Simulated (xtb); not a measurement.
C$_{2}$H$_{5}$FOSi: geometry relaxation (part 1 of 3)

C$_{2}$H$_{5}$FOSi, SMILES F[SiH]1CCO1, computed with GFN1-xTB (xtb 6.7.1).

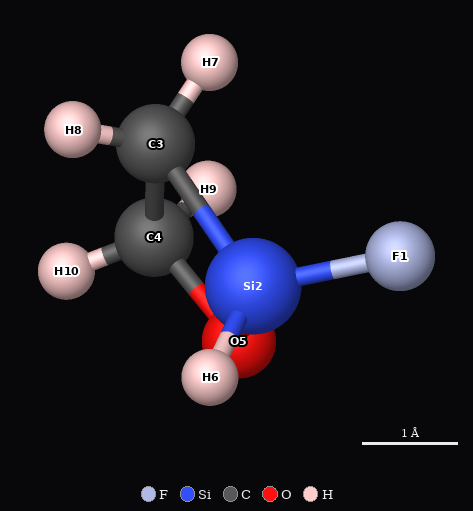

The starting structure (ball-and-stick view, seen at a tilt; atoms are numbered from 1 in the order of the input). Bond lengths as drawn: C–C 1.60 Å, C–H 0.96 to 1.21 Å, C–O 1.51 Å, C–Si 2.00 Å, F–Si 1.62 Å, H–Si 1.44 Å and O–Si 1.68 Å.

### Input (geom.xyz)
```
10
C2H5FOSi
F     -2.252660     0.691670     0.965410
Si    -0.714770     0.938550     0.518150
C      0.490660    -0.655480     0.605170
C      0.513140    -0.469550    -0.983980
O     -0.503920     0.637580    -1.118710
H     -0.411580     2.304350     0.851820
H      0.007560    -1.525100     0.905390
H      1.343180    -0.497000     1.011520
H      0.057530    -1.449600    -1.537060
H      1.413090    -0.160720    -1.311990
```

Machine: 1 thread of Intel Xeon @ 2.70GHz, 189 GiB of memory available, shared host.

Launched with:
```bash
xtb geom.xyz --chrg 0 -u 0 --ohess normal --gfn 1 > run.log
```

### What the program printed
```
* xtb version 6.7.1
   ID    Z sym.   atoms
    1    9 F      1
    2   14 Si     2
    3    6 C      3, 4
    4    8 O      5
    5    1 H      6-10

           -------------------------------------------------
          |                Calculation Setup                |
           -------------------------------------------------

          program call               : xtb geom.xyz --chrg 0 -u 0 --ohess normal --gfn 1
          coordinate file            : geom.xyz
          omp threads                :                     1

molecular fragmentation (1/2 indicates fragments):
1111121112
# atoms in fragment 1/2:     8     2
 fragment masses (1/2) :       90.13        2.02
CMA distance (Bohr)    :   2.619
constraining FC (au)   :  0.0500

           -------------------------------------------------
          |                 G F N 1 - x T B                 |
           -------------------------------------------------

      * Hamiltonian:
        H0-scaling (s, p, d)           1.850000    2.250000    2.000000
        zeta-weighting                 0.000000
      * Dispersion:
        s8                             2.400000
        a1                             0.630000
        a2                             5.000000
        s9                             0.000000
      * Repulsion:
        kExp                           1.500000
        rExp                           1.000000
      * Coulomb:
        alpha                          2.000000
        third order                    atomic
        anisotropic                    false
      * Halogen bond correction:
        rad-scale                      1.300000
        damping                        0.440000

          ...................................................
          :                      SETUP                      :
          :.................................................:
          :  # basis functions                  36          :
          :  # atomic orbitals                  35          :
          :  # shells                           21          :
          :  # electrons                        30          :
          :  # halogen bonds                     0          :
          :  max. iterations                   250          :
          :  Hamiltonian                  GFN1-xTB          :
          :  restarted?                      false          :
          :  GBSA solvation                  false          :
          :  PC potential                    false          :
          :  electronic temp.          300.0000000     K    :
          :  accuracy                    1.0000000          :
          :  -> integral cutoff          0.2500000E+02      :
          :  -> integral neglect         0.1000000E-07      :
          :  -> SCF convergence          0.1000000E-05 Eh   :
          :  -> wf. convergence          0.2000000E-04 e    :
          :  Broyden damping             0.4000000          :
          :  net charge                          0          :
          :  unpaired electrons                  0          :
          ...................................................

 iter      E             dE          RMSdq      gap      omega  full diag
   1    -18.8146693 -0.188147E+02  0.815E+00    6.31       0.0  T
   2    -18.8561978 -0.415284E-01  0.471E+00    6.05       1.0  T
   3    -18.8547015  0.149626E-02  0.999E-01    6.17       1.0  T
   4    -18.8561695 -0.146804E-02  0.273E-01    5.98       1.0  T
   5    -18.8573792 -0.120965E-02  0.768E-02    6.08       1.0  T
   6    -18.8574008 -0.216125E-04  0.173E-02    6.06       1.8  T
   7    -18.8574021 -0.129837E-05  0.313E-03    6.07      10.1  T
   8    -18.8574021 -0.291499E-07  0.296E-04    6.07     106.7  T
   9    -18.8574021 -0.947072E-09  0.730E-05    6.07     433.1  T
  10    -18.8574021 -0.152873E-10  0.110E-05    6.07    2874.1  T

   *** convergence criteria satisfied after 10 iterations ***

         #    Occupation            Energy/Eh            Energy/eV
      -------------------------------------------------------------
         1        2.0000           -0.8296737             -22.5766
       ...           ...                  ...                  ...
         9        2.0000           -0.5399196             -14.6920
        10        2.0000           -0.5346048             -14.5473
        11        2.0000           -0.5138537             -13.9827
        12        2.0000           -0.5057050             -13.7609
        13        2.0000           -0.4719824             -12.8433
        14        2.0000           -0.4595199             -12.5042
        15        2.0000           -0.4274570             -11.6317 (HOMO)
        16                         -0.2044822              -5.5642 (LUMO)
        17                         -0.1499821              -4.0812
        18                         -0.1164526              -3.1688
        19                         -0.1102170              -2.9992
        20                         -0.0869223              -2.3653
       ...                                ...                  ...
        35                          1.4385001              39.1436
      -------------------------------------------------------------
                  HL-Gap            0.2229748 Eh            6.0675 eV
             Fermi-level           -0.3159696 Eh           -8.5980 eV

 SCC (total)                   0 d,  0 h,  0 min,  0.009 sec
 SCC setup                      ...        0 min,  0.000 sec (  0.981%)
 Dispersion                     ...        0 min,  0.000 sec (  0.401%)
 classical contributions        ...        0 min,  0.000 sec (  0.161%)
 integral evaluation            ...        0 min,  0.002 sec ( 24.448%)
 iterations                     ...        0 min,  0.003 sec ( 28.269%)
 molecular gradient             ...        0 min,  0.004 sec ( 44.243%)
 printout                       ...        0 min,  0.000 sec (  1.406%)

         :::::::::::::::::::::::::::::::::::::::::::::::::::::
         ::                     SUMMARY                     ::
         :::::::::::::::::::::::::::::::::::::::::::::::::::::
         :: total energy             -18.703153067985 Eh    ::
         :: gradient norm              0.243712029835 Eh/a0 ::
         :: HOMO-LUMO gap              6.067453894108 eV    ::
         ::.................................................::
         :: SCC energy               -18.857402126014 Eh    ::
         :: -> electrostatic           0.053036200122 Eh    ::
         :: repulsion energy           0.157179245883 Eh    ::
         :: dispersion energy         -0.002930187854 Eh    ::
         :: halogen bond corr.         0.000000000000 Eh    ::
         :: add. restraining           0.000000000000 Eh    ::
         :: total charge               0.000000000000 e     ::
         :::::::::::::::::::::::::::::::::::::::::::::::::::::

      -----------------------------------------------------------
     |                   =====================                   |
     |                        A N C O P T                        |
     |                   =====================                   |
     |               Approximate Normal Coordinate               |
     |                Rational Function Optimizer                |
      -----------------------------------------------------------
      -----------------------------------------------------------
     |                   =====================                   |
     |                        A N C O P T                        |
     |                   =====================                   |
     |               Approximate Normal Coordinate               |
     |                Rational Function Optimizer                |
      -----------------------------------------------------------

          ...................................................
          :                      SETUP                      :
          :.................................................:
          :   optimization level            normal          :
          :   max. optcycles                   200          :
          :   ANC micro-cycles                  20          :
          :   degrees of freedom                24          :
          :.................................................:
          :   RF solver                   davidson          :
          :   write xtbopt.log                true          :
          :   linear?                        false          :
          :   energy convergence         0.5000000E-05 Eh   :
          :   grad. convergence          0.1000000E-02 Eh/α :
          :   maxmium RF displ.          1.0000000          :
          :   Hlow (freq-cutoff)         0.1000000E-01      :
          :   Hmax (freq-cutoff)         5.0000000          :
          :   S6 in model hess.         20.0000000          :
          ...................................................

generating ANC from exact Hessian ...
Using Lindh-Hessian (1995)
 Shifting diagonal of input Hessian by    3.8514764546708664E-004
 Lowest  eigenvalues of input Hessian
    0.000000    0.000000    0.000000    0.000000    0.000000    0.000000
    0.010000    0.016961    0.026585    0.027912    0.041631    0.046111
    0.060746    0.075658    0.087761    0.100384    0.129418    0.131438
 Highest eigenvalues
    0.971916    1.195426    1.241051    1.342024    1.509702    1.716040

........................................................................
.............................. CYCLE    1 ..............................
........................................................................

 iter      E             dE          RMSdq      gap      omega  full diag
   1    -18.8574021 -0.188574E+02  0.279E-06    6.07       0.0  T
   2    -18.8574021 -0.177636E-13  0.136E-06    6.07   23217.9  T
   3    -18.8574021 -0.142109E-13  0.579E-07    6.07   54613.3  T
     SCC iter.                  ...        0 min,  0.001 sec
     gradient                   ...        0 min,  0.004 sec
 * total energy  :   -18.7031531 Eh     change       -0.1207923E-12 Eh
   gradient norm :     0.2437120 Eh/α   predicted     0.0000000E+00 (-100.00%)
   displ. norm   :     0.2731766 α      lambda       -0.5157131E-01
   maximum displ.:     0.1259852 α      in ANC's #22, #14, #11, ...

........................................................................
.............................. CYCLE    2 ..............................
........................................................................

 iter      E             dE          RMSdq      gap      omega  full diag
   1    -18.8589609 -0.188590E+02  0.162E-01    6.46       0.0  T
   2    -18.8590004 -0.394763E-04  0.857E-02    6.46       1.0  T
   3    -18.8590037 -0.335202E-05  0.194E-02    6.46       1.6  T
   4    -18.8590040 -0.269164E-06  0.871E-03    6.46       3.6  T
   5    -18.8590049 -0.890068E-06  0.263E-03    6.46      12.0  T
   6    -18.8590049 -0.254074E-07  0.450E-04    6.46      70.2  T
   7    -18.8590049 -0.482963E-09  0.742E-05    6.46     426.3  T
   8    -18.8590049 -0.796163E-11  0.117E-05    6.46    2698.1  T
     SCC iter.                  ...        0 min,  0.002 sec
     gradient                   ...        0 min,  0.004 sec
 * total energy  :   -18.7344440 Eh     change       -0.3129094E-01 Eh
   gradient norm :     0.0633356 Eh/α   predicted    -0.2770992E-01 ( -11.44%)
   displ. norm   :     0.1942805 α      lambda       -0.6473890E-02
   maximum displ.:     0.0837777 α      in ANC's #3, #1, #6, ...

........................................................................
.............................. CYCLE    3 ..............................
........................................................................

 iter      E             dE          RMSdq      gap      omega  full diag
   1    -18.8639720 -0.188640E+02  0.784E-02    6.74       0.0  T
   2    -18.8639960 -0.239861E-04  0.413E-02    6.73       1.0  T
   3    -18.8639963 -0.332151E-06  0.176E-02    6.73       1.8  T
   4    -18.8639968 -0.448826E-06  0.661E-03    6.73       4.8  T
   5    -18.8639974 -0.600815E-06  0.165E-03    6.73      19.2  T
   6    -18.8639974 -0.570859E-08  0.202E-04    6.73     156.2  T
   7    -18.8639974 -0.122750E-09  0.414E-05    6.73     764.3  T
   8    -18.8639974 -0.575540E-11  0.586E-06    6.73    5398.2  T
     SCC iter.                  ...        0 min,  0.002 sec
     gradient                   ...        0 min,  0.004 sec
 * total energy  :   -18.7377677 Eh     change       -0.3323688E-02 Eh
   gradient norm :     0.0199579 Eh/α   predicted    -0.3359126E-02 (   1.07%)
   displ. norm   :     0.1066624 α      lambda       -0.8845121E-03
   maximum displ.:     0.0820765 α      in ANC's #3, #1, #15, ...

........................................................................
.............................. CYCLE    4 ..............................
........................................................................

 iter      E             dE          RMSdq      gap      omega  full diag
   1    -18.8629115 -0.188629E+02  0.358E-02    6.84       0.0  T
   2    -18.8629151 -0.355348E-05  0.170E-02    6.84       1.9  T
   3    -18.8629150  0.865450E-07  0.932E-03    6.84       3.4  T
   4    -18.8629156 -0.629976E-06  0.253E-03    6.84      12.5  T
   5    -18.8629156 -0.282513E-07  0.359E-04    6.84      88.1  T
   6    -18.8629156 -0.175188E-09  0.666E-05    6.84     474.8  T
   7    -18.8629156 -0.144027E-10  0.124E-05    6.84    2555.4  T
     SCC iter.                  ...        0 min,  0.002 sec
     gradient                   ...        0 min,  0.004 sec
 * total energy  :   -18.7382009 Eh     change       -0.4331576E-03 Eh
   gradient norm :     0.0088964 Eh/α   predicted    -0.4472852E-03 (   3.26%)
   displ. norm   :     0.0535479 α      lambda       -0.2865808E-03
   maximum displ.:     0.0348397 α      in ANC's #3, #10, #14, ...

........................................................................
.............................. CYCLE    5 ..............................
........................................................................
```

The xtb run behind this (10 atoms in its input) needed 0.61 s of wall time on one thread of Intel Xeon at 2.7 GHz. The machine was shared, so the time is rough.
